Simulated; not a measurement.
**Single-point calculation, with input and output: CH$_{5}$BGeTe (charge +1)**

- system: CH$_{5}$BGeTe, charge +1, multiplicity 2
- method: UKS B97M-V/def2-TZVP

The geometry comes from this level: PBE0-D4/def2-TZVP.

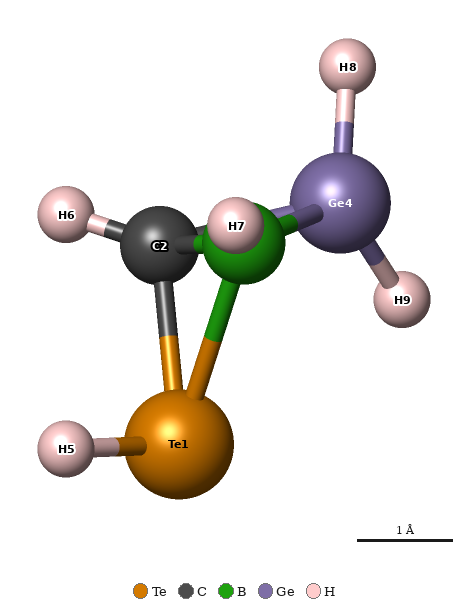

Fig. 1: The structure as given in the input (ball-and-stick view, seen at a tilt; atoms are numbered from 1 in the order of the input). Sticks mark near contacts.

### The input
```yaml
crystal:
  periodic: [false, false, false]
  atoms:
    - {symbol: Te, position_ang: [-1.426574, 1.102216, 0.719605]}
    - {symbol: C, position_ang: [-0.311739, -0.030382, -0.721418]}
    - {symbol: B, position_ang: [0.813377, 0.602232, 0.106241]}
    - {symbol: Ge, position_ang: [0.559315, -1.368497, 0.487124]}
    - {symbol: H, position_ang: [-1.297728, 2.560081, -0.077292]}
    - {symbol: H, position_ang: [-0.686102, -0.001480, -1.737312]}
    - {symbol: H, position_ang: [1.581748, 1.508053, 0.057912]}
    - {symbol: H, position_ang: [1.272422, -2.431415, -0.354622]}
    - {symbol: H, position_ang: [-0.416220, -1.986909, 1.502560]}
basis:
  gaussian: {orbitals: def2-TZVP, final_grid: {core_spheres: 8, valence_spheres: 7, degree: 23}, point_charges: [{charge: 0.50, position_ang: [5.016, -0.741, 0.507]}]}
total_charge: 1
magnetization: {spin_polarized: true, initial_magnetization: 1}
hamiltonian: {xc: {name: B97M-V}}
accuracy: high
outputs: {forces: true}
output: {forces: true}
```

Launched with:
```bash
dft run in.yaml --threads 4 --pin off --events-out ev --progress --plain --max-ram 10444MiB
```

### The program's output
```
Error: YAML parse error: error: line 19 column 1: unknown field `outputs`, expected one of crystal, accuracy, basis, kpoints, hamiltonian, magnetization, projection, total_charge, correlation, batch, efield, external_charges, scf, relax, neb, saddle, md, ramp, phonons, dielectric, real_time, elastic, magnetic_configurations, gw, evaluate, workflow, output, checkpoint, execution
  --> <input>:19:1
   |
17 | hamiltonian: {xc: {name: B97M-V}}
18 | accuracy: high
19 | outputs: {forces: true}
   | ^ unknown field `outputs`, expected one of crystal, accuracy, basis, kpoints, hamiltonian, magnetization, projection, total_charge, correlation, batch, efield, external_charges, scf, relax, neb, saddle, md, ramp, phonons, dielectric, real_time, elastic, magnetic_configurations, gw, evaluate, workflow, output, checkpoint, execution
20 | output: {forces: true}
   |
```

### What the run reported

| quantity | value |
| --- | --- |
| outcome | refused by the program |
| hardware | 4 threads of Arm Neoverse V1, 23 GiB of memory available, shared host |

### What went wrong

The input was spoiled on purpose: key. The program refused the input: “YAML parse error: error: line 19 column 1: unknown field `outputs`, expected one of crystal, accuracy, basis, kpoints, hamiltonian, magnetization, projection, total_charge, correlation, batch, efield, external_charges, scf, relax, neb, saddle, md, ramp, phonons, dielectric, real_time, elastic, magnetic_configurations, …”

Timing: the run behind this (9 atoms in its input) lasted 0.05 s of wall time on 4 threads of Arm Neoverse V1. The machine was shared with other jobs. The program was a development build.
